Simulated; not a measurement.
# MgH₂: single-point calculation

System: MgH₂ (Fm-3m, 3 atoms in the cell).
Method: DFT, r2SCAN, dispersion d4, plane waves, PAW, no spin polarisation.

The structure was built on a prototype by a generator. The geometry comes from this level: r2SCAN. It belongs to a series of runs on one base structure; here: hamiltonian.dispersion = d4. Figures and captions count atoms from 1; the log counts them from 0 in places.

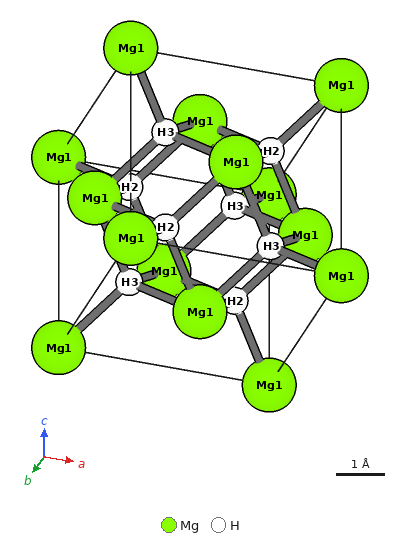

The structure as given in the input (ball-and-stick view of the cell 4 times as large as that of the calculation, set on its symmetry axes, seen at an oblique angle; atoms are numbered from 1 in the order of the input). An atom can appear more than once, as a periodic image. Near neighbours in the periodic cell (some may lie outside the picture): Mg has 8 H at 2.05 Å; H has 4 Mg at 2.05 Å.

## The input
```yaml
crystal:
  lattice:
    - [0.0, 2.364961328, 2.364961328]
    - [2.364961328, 0.0, 2.364961328]
    - [2.364961328, 2.364961328, 0.0]
  atoms:
    - { symbol: Mg, position: [0.0, 0.0, 0.0] }
    - { symbol: H, position: [0.25, 0.25, 0.25] }
    - { symbol: H, position: [0.75, 0.75, 0.75] }
kpoints:
  mp_grid: { grid: [6, 6, 6] }
hamiltonian:
  xc: r2scan
  dispersion: d4
scf:
  occupations: { method: fermi_dirac, width: 0.02 }
  n_extra_bands: 4
output:
  forces: true
  stress: true
  eigenvalues: true
```

Run on 4 threads of Arm Neoverse V1, 112 GiB of memory available, shared host.

Run as:
```bash
dft run input.yaml --threads 4 --pin off --max-ram 3686MiB --backend cpu --events-out ev --progress --plain --runs-dir out
```

## Log
```
scf.n_extra_bands = 4 over 6 filled bands (N_el = 12.0): the run solves 10 bands
Engine: dft, aarch64-unknown-linux-gnu
Pseudopotentials: kind: paw
Pseudopotential: Mg, paw, valence charge 10, recommended cutoff 500 eV (meta_gga), Mg.paw
Pseudopotential: H, paw, valence charge 1, recommended cutoff 500 eV (meta_gga), H.paw
Functional definition: r2SCAN
  parameter k0 = 0.174
  parameter k1 = 0.065
  parameter a1 = 4.9479
  exchange = r2scan_x(k0 = k0, k1 = k1, a1 = a1)
  correlation = r2scan_c
Crystal: 3 atoms, lattice volume = 26.455 Å³
Basis set: ecut = 500 eV, 645 PW (Γ), exchange–correlation on 100×100×100 points (64 copies of the dense FFT grid, shifted against one another)
Bands: 10, of which v1, the nominal top of the filled ones, is band 6 counted from 1 (5 counted from 0)
Symmetry: 48 space group operations
Space group: Fm-3m (ITA 225), of the structure as read, at distance tolerance 3.0e-5 Å
k-points: 16 of 216
Non-local potential: Mg, projectors of the file, l = 0: 3, l = 1: 2, l = 2: 1
Non-local potential: H, projectors of the file, l = 0: 2, l = 1: 1
PAW form: soft (Blöchl's): semilocal exchange-correlation on the pseudo side does not see the compensation charge
PAW frozen core: Mg, regenerated for the run's functional (the file was generated under x = pbe(κ = 0.804, μ = 0.2195149727645171), c = pbe(β = 0.06672455060314922))
PAW one-centre angular grid: Mg, 302 points (default); XC on 224 Gauss nodes
PAW one-centre angular grid: H, 302 points (default); XC on 160 Gauss nodes
Initial density: superposition of atomic densities (neutral atoms: chi_scale 0, normalization atom), corrected by the library's trained network
Initial wavefunctions: pseudopotential atomic-orbital guess
Functional: x = r2scan, c = r2scan; τ floored in thin density (d = 2e-4 eV/Å³)
SCF iter   1: F=—  HF=-1958.855667 eV  |F-HF|=—  |Δ(HF+E_count)|=         —  Δρ=1.13e-2  dr2=2.29e-2  dr2_τ=5.97e-3  ethr=1.77e-3  ⟨swp⟩=6.0  Hψ=1079  notcnv=0
preconditioner: auto → none  [insulator: Δε(μ)=0.152 eV  Ē_g=12.528 eV  σ=0.020 eV  W_gap=0.66  n_scr=8 (ndim 8)  ℏωp=14.4 eV  f_vac=0.000  D(μ)=0.31/eV (n_scr^D=0)  ε∞_Penn≈2.3]
SCF iter   2: F=—  HF=-1958.896156 eV  |F-HF|=—  |Δ(HF+E_count)|=   4.05e-2  Δρ=5.46e-3  dr2=6.71e-3  dr2_τ=9.18e-5  ethr=1.90e-4  ⟨swp⟩=3.2  Hψ=451  notcnv=0  defer=1
SCF iter   3: F=—  HF=-1958.896042 eV  |F-HF|=—  |Δ(HF+E_count)|=   1.14e-4  Δρ=1.19e-3  dr2=2.51e-4  dr2_τ=7.08e-6  ethr=5.59e-5  ⟨swp⟩=2.0  Hψ=254  notcnv=0  defer=1
SCF iter   4: F=—  HF=-1958.896032 eV  |F-HF|=—  |Δ(HF+E_count)|=   9.85e-6  Δρ=3.69e-4  dr2=2.15e-5  dr2_τ=8.99e-7  ethr=2.09e-6  ⟨swp⟩=2.9  Hψ=309  notcnv=0  defer=1
SCF iter   5: F=—  HF=-1958.896033 eV  |F-HF|=—  |Δ(HF+E_count)|=   6.09e-7  Δρ=8.91e-5  dr2=2.10e-6  dr2_τ=3.16e-8  ethr=1.79e-7  ⟨swp⟩=2.2  Hψ=202  notcnv=0  defer=1
SCF iter   6: F=—  HF=-1958.896034 eV  |F-HF|=—  |Δ(HF+E_count)|=   8.07e-7  Δρ=2.57e-5  dr2=1.65e-7  dr2_τ=1.44e-9  ethr=1.75e-8  ⟨swp⟩=2.0  Hψ=191  notcnv=0  defer=1
SCF iter   7: F=-1958.896034 eV  HF=-1958.896034 eV  |F-HF|=4.77e-11  |Δ(HF+E_count)|=   1.17e-8  Δρ=2.37e-6  dr2=1.54e-9  dr2_τ=1.33e-11  ethr=8.33e-10  ⟨swp⟩=5.1  Hψ=675  notcnv=0
SCF 1 converged in 7 iterations: F = -1958.896034 eV  dr2 = 1.54e-9
  greatest PAW one-centre occupation: 1.000 electrons in one spin orbital (limit 2), on the Mg atom at site 0 (counted from 0), in its partial waves of l = 0
```

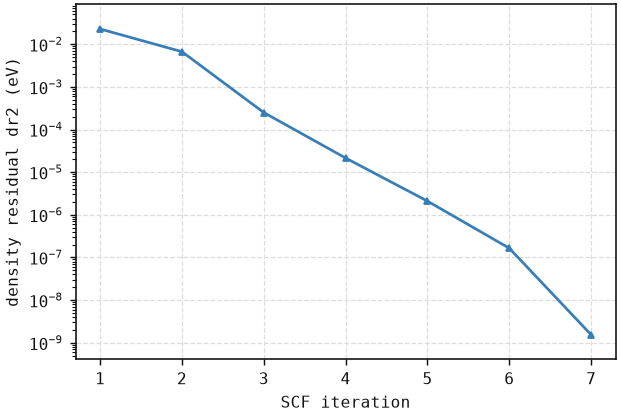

Convergence of the self-consistent field: density residual dr2 against the SCF iteration. The residual falls at every step.

```
SCF converged after 7 iterations
Free energy (F): -1958.896034 eV
Harris-Foulkes:  -1958.896034 eV  (|F-HF|=4.77e-11)
Internal energy: -1958.895680 eV  (E = F + TS)
E sigma→0 (E₀):  -1958.895857 eV
Entropy (-TS):   -0.000354 eV (-0.118 meV/atom)
Fermi energy:    5.789629 eV
--- Per-component energies (eV) ---
  E_band       = -377.238725
  E_kinetic    = 105.513128
  E_local      = -1635.542836  (includes V_loc(G=0)·N_el)
  E_nonlocal   = 98.247318
  E_hartree    = 581.271819
  E_xc         = -46.608856
  E_vxc        = -66.314670  (∫ρ·V_xc dr)
  E_paw        = -297.607114  (= ΣΔE_a)
  E_vpaw       = -45.335806  (= ΣTr[D̂ρ^β])
  E_aug_tail   = -0.000842  (compensation charges beyond the density's cutoff)
  E_vtau       = 3.650992  (kinetic-family band-sum trace: ∫τ·v_τ [+ j·A + Jᵃ·Aᵃ] dr)
  E_ewald      = -764.004766
  E_disp       = -0.137322  (pairwise vdW)
  E_core_change = -0.026208  (= ΣΔE_core)
  E_smearing   = -0.000354  (= −TS)
  E_closure    = -0.000000  (closes the sum)
  Σ components = -1958.896034   (vs F -1958.896034, Δ=0.00e0)
--- Forces (eV/Å), atoms counted from 1 ---
  atom   1  Mg     0.00000000    -0.00000000     0.00000000
  atom   2  H      0.00000000     0.00000000     0.00000000
  atom   3  H      0.00000000     0.00000000    -0.00000000
  max |Σ_I F_I| component: 1.13e-20 eV/Å
--- Stress (GPa, compression-positive) ---
       -0.730890       0.000000      -0.000000
        0.000000      -0.730890      -0.000000
        0.000000      -0.000000      -0.730890
  P = ⅓ Tr σ = -0.7309 GPa (-7.309 kbar)
--- Band table (eV; the first three rows and the last of 16) ---
  k-point 0: bands = ["-73.6257", "-38.7174", "-38.7174", "-38.7174", "-4.6259", "6.7231", "15.6431", "15.6431", "15.6431", "18.9703"]
  k-point 1: bands = ["-73.6254", "-38.7226", "-38.7182", "-38.7182", "-4.0952", "5.5445", "14.1752", "15.2040", "15.2040", "17.6511"]
  k-point 2: bands = ["-73.6247", "-38.7329", "-38.7197", "-38.7197", "-2.5494", "2.8109", "13.1226", "14.9762", "14.9762", "15.2669"]
  k-point 15: bands = ["-73.6238", "-38.7345", "-38.7281", "-38.7250", "0.3376", "1.9518", "6.5240", "8.8042", "13.7048", "18.2414"]
```

## Summary

```json
{"quantity": "outcome", "value": "converged"}
{"quantity": "space group (tolerance 0.01 Å)", "value": "Fm-3m (225)"}
{"quantity": "electrons treated", "value": "12"}
{"quantity": "free energy", "value": "−1958.8960 eV"}
{"quantity": "Fermi energy", "value": "5.790 eV"}
{"quantity": "band gap", "value": "none (metallic)"}
{"quantity": "pressure", "value": "−0.73 GPa"}
{"quantity": "largest force (length of the vector)", "value": "under 0.001 eV/Å"}
{"quantity": "wall time", "value": "0.82 s (CPU time 2.3 s)"}
{"quantity": "peak memory", "value": "0.32 GiB"}
```

## Notes

Settings chosen away from the usual ones: hamiltonian.dispersion = d4.
